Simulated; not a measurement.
## Molecular dynamics, with input and output: WH6O2 (part 1 of 2)

WH6O2, computed with RKS PBE-D4/def2-SVP.

It belongs to a series of runs on one base structure; here: dynamics from the start. Figures and captions count atoms from 1; the log counts them from 0 in places.

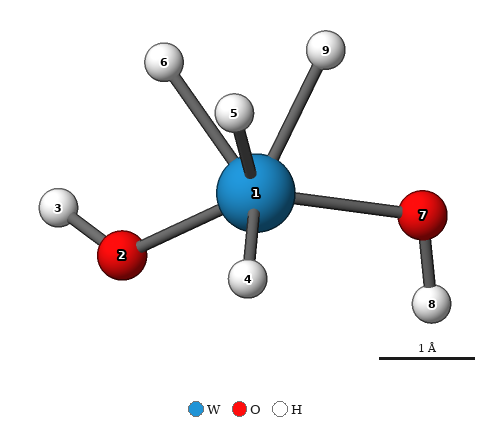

The starting structure (ball-and-stick view, seen at a tilt; atoms are numbered from 1 in the order of the input). Sticks mark near contacts. Bond lengths as drawn: H–O 0.97 to 0.99 Å, H–W 1.68 to 1.71 Å and O–W 1.90 to 1.92 Å.

Summary

```csv
quantity,value
outcome,finished
mean temperature over the second half,999 K
trajectory,"150 steps, 75 fs"
ensemble,nvt_langevin
temperature in the input,1000.0 K
time step,0.5 fs
potential energy (last step),−6010.1874 eV
mean-field energy (last step),−6010.0272 eV
largest force (length of the vector) (last step),5.762 eV/Å
hardware,"2 threads of Arm Neoverse V2, 24 GiB of memory available, shared host"
wall time,3.4 min (CPU time 6.6 min)
peak memory,0.13 GiB
```

So short a trajectory is not equilibrated. The logged temperature at the start can lie below the typed one, since it is counted over all degrees of freedom.

The input
```yaml
crystal:
  periodic: [false, false, false]
  atoms:
    - { symbol: W, position_ang: [0.111198, -0.253909, 0.299639] }
    - { symbol: O, position_ang: [-0.38863, -0.089848, 2.122635] }
    - { symbol: H, position_ang: [-1.227554, 0.233815, 2.497244] }
    - { symbol: H, position_ang: [1.662848, 0.453824, 0.185762] }
    - { symbol: H, position_ang: [0.32229, 1.058093, -0.763215] }
    - { symbol: H, position_ang: [-1.231872, 0.76005, 0.170302] }
    - { symbol: O, position_ang: [0.23019, -2.067077, -0.326646] }
    - { symbol: H, position_ang: [0.766637, -2.591761, 0.313542] }
    - { symbol: H, position_ang: [-0.773007, -0.281687, -1.129862] }
basis:
  gaussian: { orbitals: def2-SVP }
hamiltonian:
  xc: pbe
  dispersion: d4
md:
  timestep: 0.5
  n_steps: 150
  ensemble: nvt_langevin
  temperature: 1000.0
  initial_velocities: maxwell_boltzmann
  seed: 134223
  friction: 0.05
```

Run as:
```bash
dft run input.yaml --threads 2 --pin off --max-ram 3072MiB --backend cpu --events-out ev --progress --plain --runs-dir out
```

What the program printed
```
Engine: dft, aarch64-unknown-linux-gnu
Functional definition: PBE
  parameter kappa = 0.804
  parameter beta = 0.06672455060314922
  exchange = pbe_x(kappa = kappa, mu = beta*pi^2/3)
  correlation = pbe_c(beta = beta)
941 factors; their error is unknown
mean field evaluation 1: about -6001.7299 eV, gradient 7.2e1 eV
mean field evaluation 2: about -5900.1616 eV, gradient 2.2e2 eV
mean field evaluation 4: about -6010.0524 eV, gradient 2.2e1 eV
mean field evaluation 8: about -6011.2478 eV, gradient 4.7e-1 eV
mean field evaluation 16: about -6011.2058 eV, gradient 6.3e-4 eV
mean field -6011.20582157 eV, -220.9077394010 hartree, gradient 4.3e-5 eV, S^2 0.000000; 0 other end points of the search recorded, 0 dependent functions left out
the calculation of the forces begins
reference -6011.20588661 eV, -220.9077417912 hartree; 18, 18 occupied and 72, 72 virtual orbitals, 941 factors
md step     0: t =     0.00 fs  T =   888.9 K  F+E_penalty+E_count = -6011.36539219 eV  E_kin = 1.034080 eV  (30 SCF iters)
these checks for a lower state are left out or cut short: starts, cluster_reference, orbital_swaps, neighbouring_geometries, increment
941 factors; their error is unknown
mean field -6011.16772531 eV, -220.9063393894 hartree, gradient 1.4e-5 eV, S^2 0.000000; 0 other end points of the search recorded, 0 dependent functions left out
the calculation of the forces begins
reference -6011.16779039 eV, -220.9063417809 hartree; 18, 18 occupied and 72, 72 virtual orbitals, 941 factors
md step     1: t =     0.50 fs  T =   957.8 K  F+E_penalty+E_count = -6011.32764983 eV  E_kin = 1.114242 eV  (32 SCF iters, 15 dispersion substeps)
[... from here on the SCF iterations and repeated set-up lines of each step are left out, up to the last step ...]
md step     2: t =     1.00 fs  T =   856.7 K  F+E_penalty+E_count = -6011.22044412 eV  E_kin = 0.996649 eV  (30 SCF iters, 15 dispersion substeps)
md step     3: t =     1.50 fs  T =   535.4 K  F+E_penalty+E_count = -6011.08074652 eV  E_kin = 0.622806 eV  (31 SCF iters, 15 dispersion substeps)
md step     4: t =     2.00 fs  T =   436.0 K  F+E_penalty+E_count = -6010.95947957 eV  E_kin = 0.507267 eV  (31 SCF iters, 15 dispersion substeps)
md step     5: t =     2.50 fs  T =   383.4 K  F+E_penalty+E_count = -6010.87770636 eV  E_kin = 0.445999 eV  (32 SCF iters, 15 dispersion substeps)
md step     6: t =     3.00 fs  T =   340.2 K  F+E_penalty+E_count = -6010.84077269 eV  E_kin = 0.395771 eV  (33 SCF iters, 15 dispersion substeps)
md step     7: t =     3.50 fs  T =   412.6 K  F+E_penalty+E_count = -6010.84091013 eV  E_kin = 0.479958 eV  (33 SCF iters, 15 dispersion substeps)
md step     8: t =     4.00 fs  T =   377.6 K  F+E_penalty+E_count = -6010.87175840 eV  E_kin = 0.439321 eV  (32 SCF iters, 15 dispersion substeps)
md step     9: t =     4.50 fs  T =   539.7 K  F+E_penalty+E_count = -6010.92981584 eV  E_kin = 0.627874 eV  (32 SCF iters, 15 dispersion substeps)
md step    10: t =     5.00 fs  T =   635.7 K  F+E_penalty+E_count = -6010.99674231 eV  E_kin = 0.739574 eV  (32 SCF iters, 15 dispersion substeps)
md step    11: t =     5.50 fs  T =   815.7 K  F+E_penalty+E_count = -6011.03618655 eV  E_kin = 0.948986 eV  (32 SCF iters, 15 dispersion substeps)
md step    12: t =     6.00 fs  T =   925.8 K  F+E_penalty+E_count = -6011.00692813 eV  E_kin = 1.077025 eV  (32 SCF iters, 15 dispersion substeps)
md step    13: t =     6.50 fs  T =   935.0 K  F+E_penalty+E_count = -6010.89584323 eV  E_kin = 1.087750 eV  (33 SCF iters, 15 dispersion substeps)
md step    14: t =     7.00 fs  T =  1014.6 K  F+E_penalty+E_count = -6010.73051713 eV  E_kin = 1.180271 eV  (33 SCF iters, 15 dispersion substeps)
md step    15: t =     7.50 fs  T =   926.0 K  F+E_penalty+E_count = -6010.61371826 eV  E_kin = 1.077259 eV  (32 SCF iters, 15 dispersion substeps)
md step    16: t =     8.00 fs  T =   952.2 K  F+E_penalty+E_count = -6010.62398853 eV  E_kin = 1.107727 eV  (32 SCF iters, 15 dispersion substeps)
md step    17: t =     8.50 fs  T =   938.1 K  F+E_penalty+E_count = -6010.72406821 eV  E_kin = 1.091325 eV  (32 SCF iters, 15 dispersion substeps)
md step    18: t =     9.00 fs  T =   987.3 K  F+E_penalty+E_count = -6010.81186170 eV  E_kin = 1.148572 eV  (31 SCF iters, 15 dispersion substeps)
md step    19: t =     9.50 fs  T =   884.0 K  F+E_penalty+E_count = -6010.80454799 eV  E_kin = 1.028404 eV  (32 SCF iters, 15 dispersion substeps)
md step    20: t =    10.00 fs  T =   939.2 K  F+E_penalty+E_count = -6010.71899526 eV  E_kin = 1.092667 eV  (33 SCF iters, 15 dispersion substeps)
md step    21: t =    10.50 fs  T =   826.6 K  F+E_penalty+E_count = -6010.59058185 eV  E_kin = 0.961565 eV  (33 SCF iters, 15 dispersion substeps)
md step    22: t =    11.00 fs  T =   700.0 K  F+E_penalty+E_count = -6010.45866682 eV  E_kin = 0.814318 eV  (34 SCF iters, 15 dispersion substeps)
md step    23: t =    11.50 fs  T =   585.8 K  F+E_penalty+E_count = -6010.35787799 eV  E_kin = 0.681537 eV  (34 SCF iters, 15 dispersion substeps)
md step    24: t =    12.00 fs  T =   607.1 K  F+E_penalty+E_count = -6010.30633782 eV  E_kin = 0.706263 eV  (33 SCF iters, 15 dispersion substeps)
md step    25: t =    12.50 fs  T =   611.7 K  F+E_penalty+E_count = -6010.30426943 eV  E_kin = 0.711652 eV  (33 SCF iters, 15 dispersion substeps)
md step    26: t =    13.00 fs  T =   686.8 K  F+E_penalty+E_count = -6010.34311197 eV  E_kin = 0.798931 eV  (33 SCF iters, 15 dispersion substeps)
md step    27: t =    13.50 fs  T =   706.6 K  F+E_penalty+E_count = -6010.39919396 eV  E_kin = 0.822061 eV  (33 SCF iters, 15 dispersion substeps)
md step    28: t =    14.00 fs  T =   788.1 K  F+E_penalty+E_count = -6010.47489167 eV  E_kin = 0.916804 eV  (33 SCF iters, 15 dispersion substeps)
md step    29: t =    14.50 fs  T =   876.4 K  F+E_penalty+E_count = -6010.56680853 eV  E_kin = 1.019509 eV  (33 SCF iters, 15 dispersion substeps)
md step    30: t =    15.00 fs  T =   752.8 K  F+E_penalty+E_count = -6010.62309071 eV  E_kin = 0.875769 eV  (33 SCF iters, 15 dispersion substeps)
md step    31: t =    15.50 fs  T =   837.4 K  F+E_penalty+E_count = -6010.63208337 eV  E_kin = 0.974149 eV  (33 SCF iters, 15 dispersion substeps)
md step    32: t =    16.00 fs  T =   829.0 K  F+E_penalty+E_count = -6010.59671405 eV  E_kin = 0.964363 eV  (33 SCF iters, 15 dispersion substeps)
md step    33: t =    16.50 fs  T =   878.0 K  F+E_penalty+E_count = -6010.53527940 eV  E_kin = 1.021466 eV  (31 SCF iters, 15 dispersion substeps)
md step    34: t =    17.00 fs  T =   915.9 K  F+E_penalty+E_count = -6010.49407530 eV  E_kin = 1.065486 eV  (31 SCF iters, 15 dispersion substeps)
md step    35: t =    17.50 fs  T =   744.2 K  F+E_penalty+E_count = -6010.49666910 eV  E_kin = 0.865786 eV  (31 SCF iters, 15 dispersion substeps)
md step    36: t =    18.00 fs  T =   734.6 K  F+E_penalty+E_count = -6010.54810087 eV  E_kin = 0.854617 eV  (33 SCF iters, 15 dispersion substeps)
md step    37: t =    18.50 fs  T =   961.4 K  F+E_penalty+E_count = -6010.60671900 eV  E_kin = 1.118403 eV  (32 SCF iters, 15 dispersion substeps)
md step    38: t =    19.00 fs  T =  1087.5 K  F+E_penalty+E_count = -6010.61211541 eV  E_kin = 1.265141 eV  (34 SCF iters, 15 dispersion substeps)
md step    39: t =    19.50 fs  T =   918.8 K  F+E_penalty+E_count = -6010.54655639 eV  E_kin = 1.068875 eV  (33 SCF iters, 15 dispersion substeps)
md step    40: t =    20.00 fs  T =   784.1 K  F+E_penalty+E_count = -6010.43280066 eV  E_kin = 0.912141 eV  (34 SCF iters, 15 dispersion substeps)
md step    41: t =    20.50 fs  T =   658.7 K  F+E_penalty+E_count = -6010.31187190 eV  E_kin = 0.766331 eV  (33 SCF iters, 15 dispersion substeps)
md step    42: t =    21.00 fs  T =   495.0 K  F+E_penalty+E_count = -6010.23136358 eV  E_kin = 0.575911 eV  (34 SCF iters, 15 dispersion substeps)
md step    43: t =    21.50 fs  T =   540.3 K  F+E_penalty+E_count = -6010.22464955 eV  E_kin = 0.628573 eV  (33 SCF iters, 15 dispersion substeps)
md step    44: t =    22.00 fs  T =   688.1 K  F+E_penalty+E_count = -6010.28339948 eV  E_kin = 0.800515 eV  (32 SCF iters, 15 dispersion substeps)
md step    45: t =    22.50 fs  T =   602.8 K  F+E_penalty+E_count = -6010.36385887 eV  E_kin = 0.701299 eV  (33 SCF iters, 15 dispersion substeps)
md step    46: t =    23.00 fs  T =   679.1 K  F+E_penalty+E_count = -6010.42959836 eV  E_kin = 0.789993 eV  (32 SCF iters, 15 dispersion substeps)
md step    47: t =    23.50 fs  T =   673.9 K  F+E_penalty+E_count = -6010.47195590 eV  E_kin = 0.784011 eV  (33 SCF iters, 15 dispersion substeps)
md step    48: t =    24.00 fs  T =   689.5 K  F+E_penalty+E_count = -6010.48801504 eV  E_kin = 0.802122 eV  (33 SCF iters, 15 dispersion substeps)
md step    49: t =    24.50 fs  T =   655.8 K  F+E_penalty+E_count = -6010.47497152 eV  E_kin = 0.762916 eV  (34 SCF iters, 15 dispersion substeps)
md step    50: t =    25.00 fs  T =   513.4 K  F+E_penalty+E_count = -6010.43768711 eV  E_kin = 0.597267 eV  (33 SCF iters, 15 dispersion substeps)
md step    51: t =    25.50 fs  T =   551.5 K  F+E_penalty+E_count = -6010.39279194 eV  E_kin = 0.641576 eV  (33 SCF iters, 15 dispersion substeps)
md step    52: t =    26.00 fs  T =   539.6 K  F+E_penalty+E_count = -6010.35775979 eV  E_kin = 0.627697 eV  (34 SCF iters, 15 dispersion substeps)
md step    53: t =    26.50 fs  T =   640.2 K  F+E_penalty+E_count = -6010.36942934 eV  E_kin = 0.744764 eV  (33 SCF iters, 15 dispersion substeps)
md step    54: t =    27.00 fs  T =   686.6 K  F+E_penalty+E_count = -6010.43086049 eV  E_kin = 0.798752 eV  (33 SCF iters, 15 dispersion substeps)
md step    55: t =    27.50 fs  T =   668.2 K  F+E_penalty+E_count = -6010.50439879 eV  E_kin = 0.777314 eV  (33 SCF iters, 15 dispersion substeps)
md step    56: t =    28.00 fs  T =   759.7 K  F+E_penalty+E_count = -6010.56340403 eV  E_kin = 0.883842 eV  (33 SCF iters, 15 dispersion substeps)
md step    57: t =    28.50 fs  T =   699.8 K  F+E_penalty+E_count = -6010.59322474 eV  E_kin = 0.814153 eV  (32 SCF iters, 15 dispersion substeps)
md step    58: t =    29.00 fs  T =   805.6 K  F+E_penalty+E_count = -6010.59575287 eV  E_kin = 0.937168 eV  (33 SCF iters, 15 dispersion substeps)
md step    59: t =    29.50 fs  T =   713.2 K  F+E_penalty+E_count = -6010.58216473 eV  E_kin = 0.829647 eV  (32 SCF iters, 15 dispersion substeps)
md step    60: t =    30.00 fs  T =   745.1 K  F+E_penalty+E_count = -6010.56932868 eV  E_kin = 0.866831 eV  (33 SCF iters, 15 dispersion substeps)
md step    61: t =    30.50 fs  T =   717.2 K  F+E_penalty+E_count = -6010.55811226 eV  E_kin = 0.834309 eV  (33 SCF iters, 15 dispersion substeps)
md step    62: t =    31.00 fs  T =   773.0 K  F+E_penalty+E_count = -6010.55943151 eV  E_kin = 0.899259 eV  (33 SCF iters, 15 dispersion substeps)
md step    63: t =    31.50 fs  T =   803.9 K  F+E_penalty+E_count = -6010.58685111 eV  E_kin = 0.935196 eV  (33 SCF iters, 15 dispersion substeps)
md step    64: t =    32.00 fs  T =   859.7 K  F+E_penalty+E_count = -6010.63614374 eV  E_kin = 1.000129 eV  (32 SCF iters, 15 dispersion substeps)
md step    65: t =    32.50 fs  T =   948.1 K  F+E_penalty+E_count = -6010.70008858 eV  E_kin = 1.102993 eV  (31 SCF iters, 15 dispersion substeps)
md step    66: t =    33.00 fs  T =  1064.2 K  F+E_penalty+E_count = -6010.77231416 eV  E_kin = 1.237991 eV  (32 SCF iters, 15 dispersion substeps)
md step    67: t =    33.50 fs  T =  1198.2 K  F+E_penalty+E_count = -6010.83585695 eV  E_kin = 1.393957 eV  (32 SCF iters, 15 dispersion substeps)
md step    68: t =    34.00 fs  T =  1338.5 K  F+E_penalty+E_count = -6010.87186950 eV  E_kin = 1.557109 eV  (31 SCF iters, 15 dispersion substeps)
md step    69: t =    34.50 fs  T =  1351.6 K  F+E_penalty+E_count = -6010.84854568 eV  E_kin = 1.572359 eV  (31 SCF iters, 15 dispersion substeps)
md step    70: t =    35.00 fs  T =  1234.8 K  F+E_penalty+E_count = -6010.75404615 eV  E_kin = 1.436449 eV  (32 SCF iters, 15 dispersion substeps)
md step    71: t =    35.50 fs  T =  1101.6 K  F+E_penalty+E_count = -6010.62013037 eV  E_kin = 1.281550 eV  (32 SCF iters, 15 dispersion substeps)
md step    72: t =    36.00 fs  T =  1027.6 K  F+E_penalty+E_count = -6010.52385624 eV  E_kin = 1.195477 eV  (31 SCF iters, 15 dispersion substeps)
md step    73: t =    36.50 fs  T =  1047.5 K  F+E_penalty+E_count = -6010.51179597 eV  E_kin = 1.218578 eV  (32 SCF iters, 15 dispersion substeps)
md step    74: t =    37.00 fs  T =  1050.1 K  F+E_penalty+E_count = -6010.55108702 eV  E_kin = 1.221646 eV  (32 SCF iters, 15 dispersion substeps)
md step    75: t =    37.50 fs  T =  1062.5 K  F+E_penalty+E_count = -6010.58305656 eV  E_kin = 1.236030 eV  (33 SCF iters, 15 dispersion substeps)
md step    76: t =    38.00 fs  T =   959.1 K  F+E_penalty+E_count = -6010.58101168 eV  E_kin = 1.115702 eV  (32 SCF iters, 15 dispersion substeps)
md step    77: t =    38.50 fs  T =   854.9 K  F+E_penalty+E_count = -6010.54680507 eV  E_kin = 0.994541 eV  (31 SCF iters, 15 dispersion substeps)
md step    78: t =    39.00 fs  T =   764.7 K  F+E_penalty+E_count = -6010.48642080 eV  E_kin = 0.889648 eV  (35 SCF iters, 15 dispersion substeps)
md step    79: t =    39.50 fs  T =   768.9 K  F+E_penalty+E_count = -6010.40931214 eV  E_kin = 0.894493 eV  (34 SCF iters, 15 dispersion substeps)
md step    80: t =    40.00 fs  T =   699.9 K  F+E_penalty+E_count = -6010.33570174 eV  E_kin = 0.814268 eV  (34 SCF iters, 15 dispersion substeps)
md step    81: t =    40.50 fs  T =   728.6 K  F+E_penalty+E_count = -6010.28633724 eV  E_kin = 0.847573 eV  (34 SCF iters, 15 dispersion substeps)
md step    82: t =    41.00 fs  T =   761.0 K  F+E_penalty+E_count = -6010.26137115 eV  E_kin = 0.885276 eV  (34 SCF iters, 15 dispersion substeps)
md step    83: t =    41.50 fs  T =   764.2 K  F+E_penalty+E_count = -6010.26584623 eV  E_kin = 0.888973 eV  (33 SCF iters, 15 dispersion substeps)
md step    84: t =    42.00 fs  T =   844.9 K  F+E_penalty+E_count = -6010.29205764 eV  E_kin = 0.982954 eV  (34 SCF iters, 15 dispersion substeps)
md step    85: t =    42.50 fs  T =   828.2 K  F+E_penalty+E_count = -6010.30795073 eV  E_kin = 0.963523 eV  (34 SCF iters, 15 dispersion substeps)
md step    86: t =    43.00 fs  T =   962.3 K  F+E_penalty+E_count = -6010.29689440 eV  E_kin = 1.119440 eV  (34 SCF iters, 15 dispersion substeps)
md step    87: t =    43.50 fs  T =  1013.5 K  F+E_penalty+E_count = -6010.25265016 eV  E_kin = 1.178989 eV  (34 SCF iters, 15 dispersion substeps)
md step    88: t =    44.00 fs  T =   884.8 K  F+E_penalty+E_count = -6010.20101449 eV  E_kin = 1.029300 eV  (34 SCF iters, 15 dispersion substeps)
md step    89: t =    44.50 fs  T =   861.9 K  F+E_penalty+E_count = -6010.17840047 eV  E_kin = 1.002692 eV  (33 SCF iters, 15 dispersion substeps)
md step    90: t =    45.00 fs  T =   791.7 K  F+E_penalty+E_count = -6010.18733286 eV  E_kin = 0.921041 eV  (31 SCF iters, 15 dispersion substeps)
md step    91: t =    45.50 fs  T =   952.0 K  F+E_penalty+E_count = -6010.22734592 eV  E_kin = 1.107493 eV  (33 SCF iters, 15 dispersion substeps)
md step    92: t =    46.00 fs  T =  1014.6 K  F+E_penalty+E_count = -6010.29437465 eV  E_kin = 1.180378 eV  (33 SCF iters, 15 dispersion substeps)
md step    93: t =    46.50 fs  T =  1095.1 K  F+E_penalty+E_count = -6010.35705824 eV  E_kin = 1.274019 eV  (32 SCF iters, 15 dispersion substeps)
md step    94: t =    47.00 fs  T =  1152.2 K  F+E_penalty+E_count = -6010.39965802 eV  E_kin = 1.340347 eV  (33 SCF iters, 15 dispersion substeps)
md step    95: t =    47.50 fs  T =  1235.4 K  F+E_penalty+E_count = -6010.40066529 eV  E_kin = 1.437147 eV  (33 SCF iters, 15 dispersion substeps)
md step    96: t =    48.00 fs  T =  1212.7 K  F+E_penalty+E_count = -6010.36027769 eV  E_kin = 1.410819 eV  (32 SCF iters, 15 dispersion substeps)
md step    97: t =    48.50 fs  T =  1044.3 K  F+E_penalty+E_count = -6010.30912201 eV  E_kin = 1.214934 eV  (33 SCF iters, 15 dispersion substeps)
md step    98: t =    49.00 fs  T =  1082.4 K  F+E_penalty+E_count = -6010.25122002 eV  E_kin = 1.259248 eV  (33 SCF iters, 15 dispersion substeps)
md step    99: t =    49.50 fs  T =  1151.6 K  F+E_penalty+E_count = -6010.20160613 eV  E_kin = 1.339734 eV  (34 SCF iters, 15 dispersion substeps)
md step   100: t =    50.00 fs  T =  1180.8 K  F+E_penalty+E_count = -6010.16597692 eV  E_kin = 1.373704 eV  (33 SCF iters, 15 dispersion substeps)
md step   101: t =    50.50 fs  T =  1236.4 K  F+E_penalty+E_count = -6010.14418223 eV  E_kin = 1.438331 eV  (33 SCF iters, 15 dispersion substeps)
md step   102: t =    51.00 fs  T =  1210.9 K  F+E_penalty+E_count = -6010.15053012 eV  E_kin = 1.408642 eV  (33 SCF iters, 15 dispersion substeps)
md step   103: t =    51.50 fs  T =  1111.9 K  F+E_penalty+E_count = -6010.18248951 eV  E_kin = 1.293520 eV  (33 SCF iters, 15 dispersion substeps)
md step   104: t =    52.00 fs  T =  1081.2 K  F+E_penalty+E_count = -6010.21278873 eV  E_kin = 1.257811 eV  (33 SCF iters, 15 dispersion substeps)
md step   105: t =    52.50 fs  T =  1062.7 K  F+E_penalty+E_count = -6010.21089650 eV  E_kin = 1.236338 eV  (33 SCF iters, 15 dispersion substeps)
md step   106: t =    53.00 fs  T =  1077.1 K  F+E_penalty+E_count = -6010.14662094 eV  E_kin = 1.253063 eV  (33 SCF iters, 15 dispersion substeps)
md step   107: t =    53.50 fs  T =   849.5 K  F+E_penalty+E_count = -6010.00777641 eV  E_kin = 0.988274 eV  (33 SCF iters, 15 dispersion substeps)
md step   108: t =    54.00 fs  T =   664.9 K  F+E_penalty+E_count = -6009.84477462 eV  E_kin = 0.773522 eV  (33 SCF iters, 15 dispersion substeps)
md step   109: t =    54.50 fs  T =   652.6 K  F+E_penalty+E_count = -6009.77478130 eV  E_kin = 0.759187 eV  (33 SCF iters, 15 dispersion substeps)
md step   110: t =    55.00 fs  T =   711.6 K  F+E_penalty+E_count = -6009.87407842 eV  E_kin = 0.827811 eV  (33 SCF iters, 15 dispersion substeps)
md step   111: t =    55.50 fs  T =   767.2 K  F+E_penalty+E_count = -6010.05791573 eV  E_kin = 0.892539 eV  (33 SCF iters, 15 dispersion substeps)
md step   112: t =    56.00 fs  T =  1052.1 K  F+E_penalty+E_count = -6010.20862009 eV  E_kin = 1.223917 eV  (33 SCF iters, 15 dispersion substeps)
md step   113: t =    56.50 fs  T =  1080.4 K  F+E_penalty+E_count = -6010.27566524 eV  E_kin = 1.256836 eV  (33 SCF iters, 15 dispersion substeps)
```
